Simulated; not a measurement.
The Th²⁺ ion in the configuration [Rn] 5f1 6d1 (high spin). Level of theory: scalar-relativistic Kohn-Sham, exchange-only LDA, spin-polarised, spherical densities, finite nucleus. Computed with the in-house radial solver.

Wanted: the reduced density gradient s and the kinetic indicator α = (τ − τW)/τunif, the ingredients of GGAs and meta-GGAs.

s starts near 1.27 at the inner end, has maxima between the shells at r = 0.011 bohr (0.74), 0.063 bohr (0.47), 0.16 bohr (0.46), 0.49 bohr (0.54) and 1.1 bohr (0.62), and grows in the tail, to 2.6 at 3.8 bohr. α peaks at r = 0.021 bohr (1.4), 0.074 bohr (1.3), 0.22 bohr (1.4), 0.57 bohr (1.4) and 1.3 bohr (1.3), where shells overlap, and is small where one s orbital dominates. In the tail α rises again, to 3.8 at the end, as it does where the highest occupied level has l > 0.

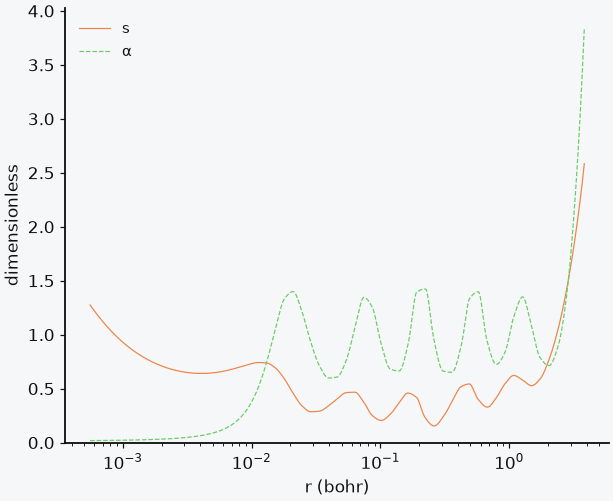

The run behind this needed 0.34 s of wall time on one thread of AMD EPYC 7R43. The host was shared with other jobs.
